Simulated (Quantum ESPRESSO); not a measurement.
# SnBr₂: electron bands

A single layer of SnBr₂ with a hexagonal cell, 3.8 Å from its lowest to its highest nuclei; a = 4.081 Å in the plane. These bands were calculated in Quantum ESPRESSO with the PBE functional (a plane-wave cutoff of 1143 eV). Dots are the computed points. Zero is the top of the valence band.

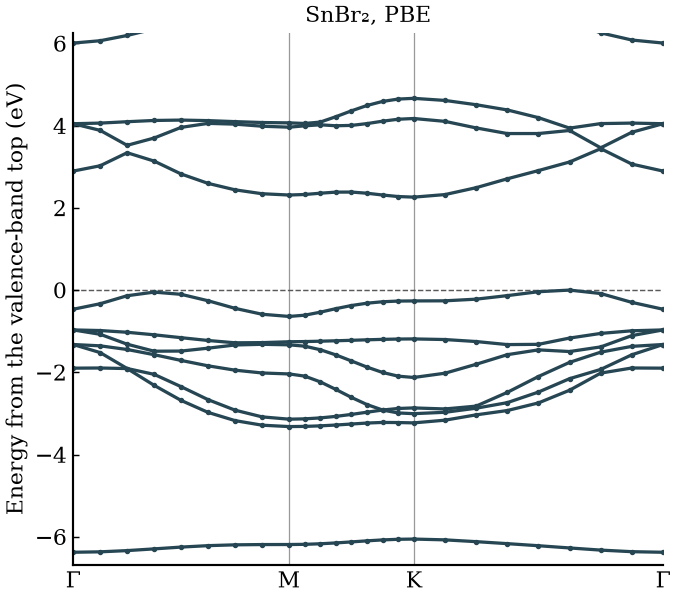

Along this path the valence-band top lies between Γ and K (about 37 % of the way from Γ) and the conduction-band bottom at K. That makes an indirect gap of 2.26 eV. Vertical transitions start at 2.53 eV, at K. The uppermost valence band stands alone and spans 0.6 eV. A gap of 0.3 eV parts them from the next set. Gaps from PBE tend to fall short of measured ones, often by a third or more. Spin–orbit coupling is left out.

| point | highest filled (eV) | lowest empty (eV) | difference (eV) |
| --- | --- | --- | --- |
| Γ | −0.47 | 2.90 | 3.36 |
| M | −0.64 | 2.31 | 2.95 |
| K | −0.26 | 2.26 | 2.53 |

Measured cost of this study's runs, whether or not they are used above (Quantum ESPRESSO's pw.x, PBE, SnBr2, 3 atoms, cutoff 84 Ry), all on 4 MPI ranks of Arm Neoverse V1, shared host:

| run | k-mesh | wall time |
| --- | --- | --- |
| SCF | 9×9×1 | 46 s |
| bands at fixed density | – | 24 s |

Each time is that of one step. Some steps read the files of earlier runs, which need not all be listed here.

[This study's Quantum ESPRESSO runs used version 7.5.]
